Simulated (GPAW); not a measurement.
# GaAs (honeycomb monolayer): changed settings of a GW run in GPAW

What do changed inputs do to GW on GaAs (honeycomb monolayer)?

Method: LDA and many-body steps on it, plane waves, in GPAW 26.7.0.

## 1. Set-up

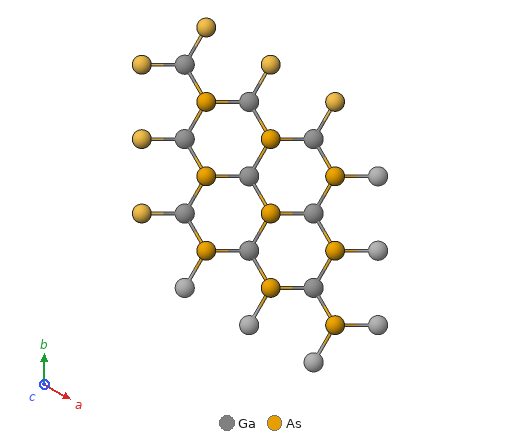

Start, viewed from above; gallium grey, arsenic orange. 3×3×1 cells are drawn. Some periodic images of atoms are drawn too.

The cell holds 2 atoms: 1 Ga and 1 As. Cell: a = 3.972 Å, b = 3.972 Å, c = 11.400 Å, α = 90.0°, β = 90.0°, γ = 120.0°. Vacuum lies along c.

Structure file:

```
Ga As
1.0
     3.97224    0.00000    0.00000
    -1.98612    3.44006    0.00000
     0.00000    0.00000   11.40000
Ga As
1 1
Cartesian
  0.0000 2.2934 5.4153
  1.9861 1.1467 5.9847
```

The structure was relaxed with LDA. The runs that relaxed it are not among those shown.

## 2. Base

This step: GPAW 26.7.0; G0W0 on LDA, plane waves, PAW.

Now the one-shot GW correction: screening in the RPA, then the self-energy of the levels asked for.

Contents of run.py:

```python
import json
import numpy as np
from gpaw.mpi import world
from gpaw.response.g0w0 import G0W0

gw = G0W0('full.gpw',
    filename='gw',
    kpts=[0, 6],
    bands=(2, 6),
    ecut=30,
    nbands=58,
    truncation='2D',
    integrate_gamma='sphere',
    q0_correction=True,
    frequencies={'type': 'nonlinear', 'domega0': 0.15, 'omega2': 15.0},
    eta=0.1,
    nblocksmax=True)
gw.calculate()
res = {mode: {k: v for k, v in r.items() if k != 'sigma_eskwn'}
       for mode, r in gw.all_results.items()}

if world.rank == 0:
    with open('result.json', 'w') as f:
        json.dump(res, f, default=lambda x: x.tolist())
```

Launch:

```console
> mpirun -n 4 gpaw python run.py
```

Numbers of over 12 decimals in the logs are rounded to 6 here.

What it wrote:

```text
Using integrator: PointIntegrator
NonLinearFrequencyDescriptor(from 0.000 to 41.554 eV, 130 points)
Nonperiodic BCs:  [False False  True]
Using integrator: PointIntegrator
NonLinearFrequencyDescriptor(from 0.000 to 41.554 eV, 130 points)
Nonperiodic BCs:  [False False  True]
Applying analytical 2D correction to W:
    Evaluating Gamma point contribution to W on a 13x13x1 grid
  ___  _ _ _
 |   || | | |
 | | || | | |
 |__ ||_____|
 |___|

BZ k-points: Symmetries present (total): 6

  [... matrices ...]
81 k-points: 9 x 9 x 1 Monkhorst-Pack grid
12 k-points in the irreducible part of the Brillouin zone
       k-points in crystal coordinates                weights
   0:     0.00000000    0.00000000    0.00000000          1/81
   1:     0.11111111    0.00000000    0.00000000          6/81
   2:     0.22222222   -0.11111111    0.00000000          6/81
   3:     0.22222222    0.00000000    0.00000000          6/81
   4:     0.33333333   -0.11111111    0.00000000         12/81
   5:     0.33333333    0.00000000    0.00000000          6/81
   6:     0.33333333    0.33333333    0.00000000          2/81
   7:     0.44444444   -0.22222222    0.00000000          6/81
   8:     0.44444444   -0.11111111    0.00000000         12/81
   9:     0.44444444    0.00000000    0.00000000          6/81
          ...
  11:     0.44444444    0.44444444    0.00000000          6/81

Distributing spins, k-points and bands (1 x 2 x 4) over 1 process
Number of blocks: 4

Quasi particle states:
k-points (IBZ indices): [0, 6]
Band range: (2, 6)
  [... matrices ...]
Computational parameters:
Plane wave cut-off: 30 eV
Number of bands: 58
Coulomb cutoff: 2D
Broadening: 0.1 eV

fxc modes: GW
Kernel: RPA
Using full-frequency real axis integration
Summing all q:

Calculating screened Coulomb potential
2D Coulomb truncation
NonLinearFrequencyDescriptor(from 0.000 to 41.554 eV, 130 points)
Removing empty qpoint cache files...

Calculating chi0 body with:
    Ground state adapter containing:
    Number of spins: 1
    Number of kpoints: 81
    Number of irreducible kpoints: 12
    Number of completely occupied states: 4
    Number of partially occupied states: 4
    Occupied states memory: 1.3671875 M / cpu

    Linear response parametrization:
    q_c: [0.0, 0.0, 0.0]
    Number of frequency points: 130
    Planewave cutoff: 30.0
    Number of bands: 58
    Number of planewaves: 53
    Broadening (eta): 0.1
    comm.size: 4
    kncomm.size: 1
    blockcomm.size: 4

    Memory estimate of potentially large arrays:
        chi0_wGG: 1.393013 M / cpu
Integrating chi0 body.

Symmetries of q_c:
    Direct symmetries (Uq -> q): 6
    Indirect symmetries (TUq -> q): 6
In total 12 allowed symmetries.

  [... matrices ...]
12 groups of equivalent kpoints. 85.185185% reduction.

Integral kind: spectral function
Integrating chi0 head and wings.

Symmetries of q_c:
    Direct symmetries (Uq -> q): 6
    Indirect symmetries (TUq -> q): 6
In total 12 allowed symmetries.

  [... matrices ...]
12 groups of equivalent kpoints. 85.185185% reduction.

Integral kind: spectral function wings

Calculating chi0 body with:
    Ground state adapter containing:
    Number of spins: 1
    Number of kpoints: 81
    Number of irreducible kpoints: 12
    Number of completely occupied states: 4
    Number of partially occupied states: 4
    Occupied states memory: 1.3671875 M / cpu

[... the further q-points ...]

Results:
f:      Occupation numbers
eps:     KS-eigenvalues [eV]
vxc:     KS vxc [eV]
exx:     Exact exchange [eV]
sigma:   Self-energies [eV]
dsigma:  Self-energy derivatives
Z:       Renormalization factors
qp:      QP-energies [eV]

k-point 0 (0): (0.000, 0.000, 0.000)                GW
band       f     eps     vxc     exx   sigma  dsigma       Z      qp
                                                                   GW
   2   1.000  -2.784 -15.111 -16.377   1.412  -0.360   0.735  -2.677
   3   1.000  -2.784 -15.111 -16.377   1.412  -0.360   0.735  -2.677
   4   0.000  -1.397 -14.695 -10.674  -2.029  -0.342   0.745   0.088
   5   0.000   0.805  -6.771  -3.593  -2.313  -0.334   0.749   1.453

k-point 1 (6): (0.333, 0.333, 0.000)                GW
band       f     eps     vxc     exx   sigma  dsigma       Z      qp
                                                                   GW
   2   1.000  -6.023 -12.438 -15.205   2.598  -0.546   0.647  -6.131
   3   1.000  -2.668 -12.634 -14.051   1.289  -0.412   0.708  -2.758
   4   0.000  -0.846 -10.670  -6.852  -2.387  -0.394   0.717   0.181
   5   0.000   2.746  -7.829  -3.921  -3.029  -0.345   0.743   3.399
```

The job ended after 40 s (4 MPI ranks of Arm Neoverse V1, shared host; peak memory 1.6 GiB; 2.7 min of CPU time).

This step gave:

```yaml
g0w0_gap_on_the_points_computed: 2.765 eV
least_direct_g0w0_gap_on_the_computed_points: 2.765 eV
z_at_the_valence_top: 0.7355
z_at_the_conduction_bottom: 0.7452
starting_gap_on_the_mesh: 1.271 eV
k_of_the_valence_top: 0, 0, 0
k_of_the_conduction_bottom: 0, 0, 0
```

The gap on the mesh goes from 1.27 eV to 2.76 eV, a correction of +1.49 eV.

## 3. Bands and relbands together

Edit run.py of step 2 so:

```diff
@@ -9,4 +9,4 @@
     bands=(2, 6),
-    ecut=30,
-    nbands=58,
+    ecut=40,
+    nbands=89,
     truncation='2D',
@@ -16,3 +16,4 @@
     eta=0.1,
-    nblocksmax=True)
+    nblocksmax=True,
+    relbands=(-1, 1))
 gw.calculate()
```

Launch:

```console
> mpirun -n 4 gpaw python run.py
```

What it wrote:

```text
Using integrator: PointIntegrator
NonLinearFrequencyDescriptor(from 0.000 to 53.527 eV, 145 points)
Nonperiodic BCs:  [False False  True]
Using integrator: PointIntegrator
NonLinearFrequencyDescriptor(from 0.000 to 53.527 eV, 145 points)
Nonperiodic BCs:  [False False  True]

--- the script ended with ---
ValueError: Use bands or relbands!
```

Run time: 13 s. Hardware: 4 MPI ranks; peak memory 0.61 GiB.

The run stopped with an error after 13 s.

The program's words: ValueError: Use bands or relbands!

The fault put into this input: bands and relbands together.

## 4. The runs together

Times are wall times on 4 MPI ranks of Arm Neoverse V1, shared host, good to a factor of about two.

```
 run   mesh  bands  screening cutoff (eV)  DFT gap (eV)  gap on the mesh (eV)  direct (eV)  time
base  9×9×1     58                     30         1.271                 2.765        2.765  40 s
```

## 5. Results

| Property | Result |
| --- | --- |
| base | 2.765 eV |
| known limits | not at the basis limit; no spin-orbit coupling |

**Reading.** Bands and cutoff are finite, so the gap is not at the basis limit. The miss can reach some tenths of an eV and take either sign; the mesh is an error of its own. These stock PAW sets were not made for GW; the filled d or f shell of As and Ga lies in the frozen core, which bears on start and correction. In the G0W0 run levels were corrected at 2 k points alone, so a gap called «on the mesh» is the least over those, and an edge elsewhere would be missed. Mesh or cutoff lie under what a gap needs, so these runs test behaviour and cost; their gaps are not to be quoted. The many-body steps are scalar-relativistic: spin-orbit coupling is not in them.

[Paths, hosts, dates, memory and timing lines, banners, echoed tables and standing remarks are left out of the program output.]

[Logs are printed without paths, hosts, clocks, repeated set-up lines and the standing remarks that a program may print on its own settings, such as how far it seeks lower states.]

[Runs of the session that timed out or met a known fault of the program may be left out.]

[Hosts, paths, dates, database ids (printed as entryN), source tags and the programs' standing remarks are cut or masked in the printed files.]
